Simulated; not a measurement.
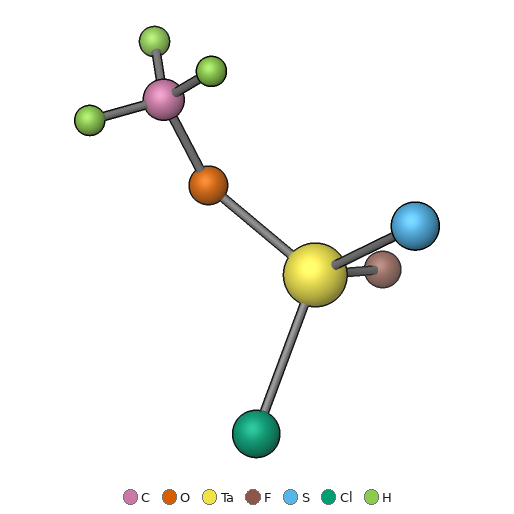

The picture shows a molecular structure as a ball-and-stick model. Every bond is drawn as one stick, whatever its order.

Charge 0, singlet. The geometry was computed by an optimisation with PBE0-D4/def2-TZVP.

Description:

Formula CH₃ClFOSTa. As SMILES it reads `C[O][Ta@@]([F])(=[S])[Cl]`. This geometry has C1 symmetry. Coordination: 1 C tetrahedral; 1 O bent; 1 Ta tetrahedral.

More results for the same structure follow; atom numbers are the same in all pictures, views and colours differ.

**Charges**

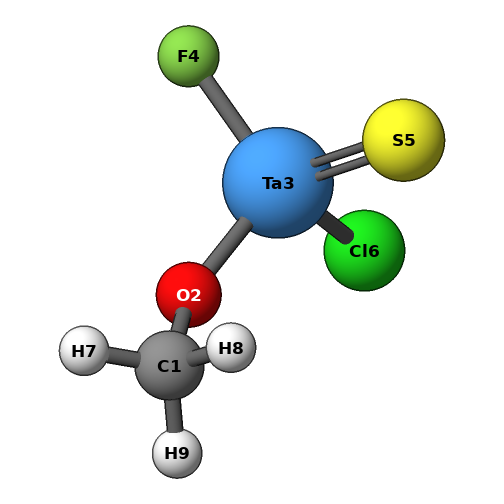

The questions are on Mulliken charges. Properties computed with RKS PBE-D4/def2-TZVPP, core potentials on Ta.

List the Mulliken charges.

| atom | value (e) |
| --- | --- |
| C1 | −0.11 |
| O2 | −0.27 |
| Ta3 | 0.75 |
| F4 | −0.26 |
| S5 | −0.25 |
| Cl6 | −0.21 |
| H7 | 0.12 |
| H8 | 0.11 |
| H9 | 0.12 |

**Thermal motion**

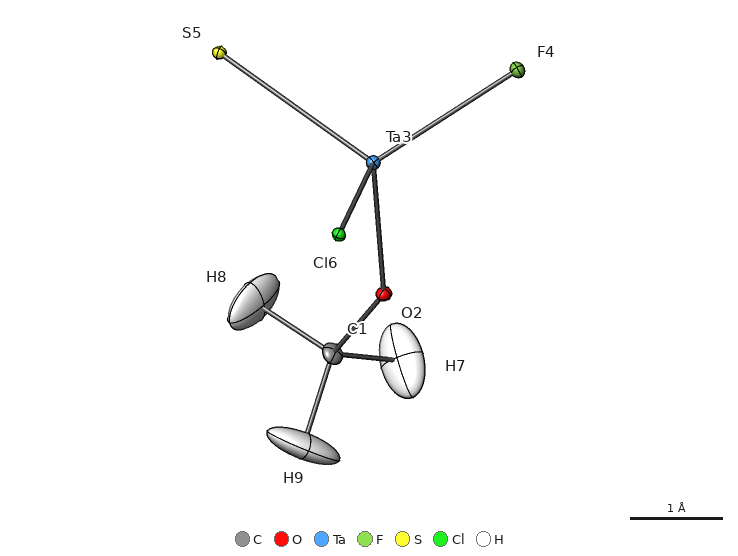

Displacement ellipsoids at the 50 % level, from the internal vibrations of the free molecule (harmonic, no overall translation or rotation; no half-axis is drawn under 0.075 Å). Vibrations computed with RKS PBE0-D4/def2-TZVP, core potentials on Ta. Temperature: 0 K (zero-point motion alone).

Which atom moves most?

Answer. H9, with U_eq = 0.0390 Å².

Does H9 move more along its bond or across it?

Answer. Across it: the root-mean-square amplitude is 0.108 Å along the bond and up to 0.283 Å across, since bending and torsion are softer than stretching.

List U_eq and the three principal root-mean-square amplitudes for each kind of atom.

| atom | U_eq (Å²) | rms amplitudes (Å) |
| --- | --- | --- |
| C1 | 0.0053 | 0.045, 0.079, 0.087 |
| O2 | 0.0027 | 0.036, 0.053, 0.063 |
| Ta3 | 0.00017 | 0.012, 0.013, 0.015 |
| F4 | 0.0032 | 0.038, 0.059, 0.069 |
| S5 | 0.0017 | 0.031, 0.041, 0.051 |
| Cl6 | 0.0018 | 0.034, 0.040, 0.050 |
| H7 | 0.0388 | 0.094, 0.161, 0.286 |
| H8 | 0.0376 | 0.092, 0.162, 0.279 |
| H9 | 0.0390 | 0.093, 0.169, 0.283 |

**Vibrations**

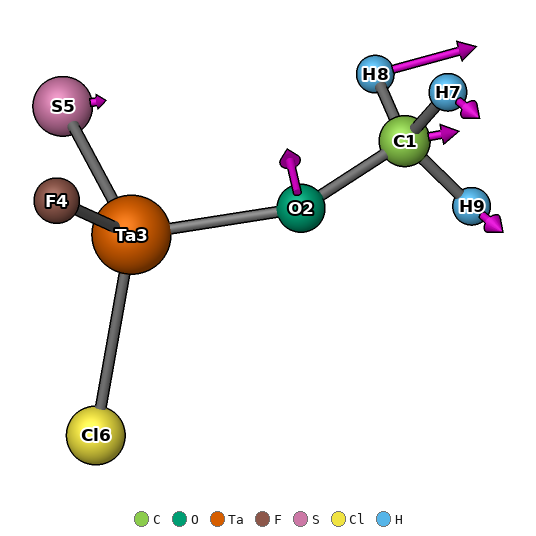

The arrows show one normal mode. Harmonic vibrations computed with RKS PBE0-D4/def2-TZVP, core potentials on Ta at a stationary point of the same level.

Describe the motion.

Answer. Mostly C–O–Ta bending.

Estimate its harmonic wavenumber.

Answer. 263 cm⁻¹; it is mode 8 of 21 counted from the lowest.

**Dipole moment**

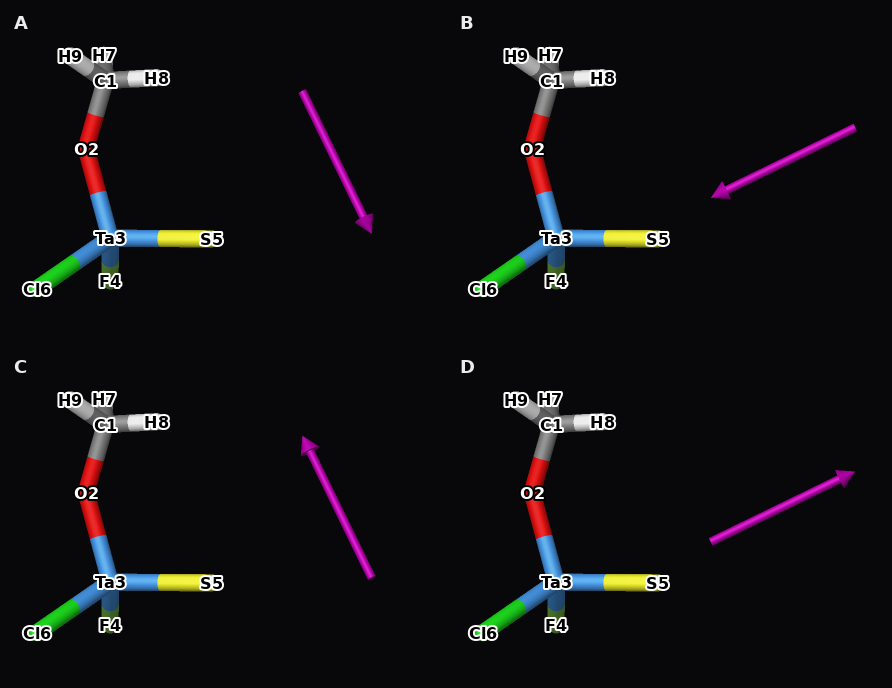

The same molecule four times, each with an arrow. Properties computed with RKS r2SCAN-D4/def2-TZVPP, core potentials on Ta.

Which arrow points along the dipole moment, from the negative to the positive end?

Answer. C. The dipole moment is 3.51 D; it points from the side of S5 to the side of H7, H9 (the outermost atoms at the two ends).

Mulliken values depend strongly on the basis set and can even reverse the polarity of a bond.

Time and hardware: 4 timed runs behind this (inputs of 9 atoms) took 9.5 s to 2.1 min of wall time each, on one NVIDIA H100 GPU, with 2 threads of AMD EPYC 7R13. Of these: r2SCAN-D4/def2-TZVPP single point, 9.5 s; PBE-D4/def2-TZVPP single point, 14 s; PBE0-D4/def2-TZVP vibrational analysis, 2.1 min. Launch command: `dft run in.yaml --threads 2 --pin off --events-out ev --progress --plain --max-ram 32768MiB --backend cuda --devices 0, --max-vram 18GiB`. The times give a sense of scale, and aren't a controlled comparison. The hosts and some GPUs were shared, so the times are rough. The program was a development build.
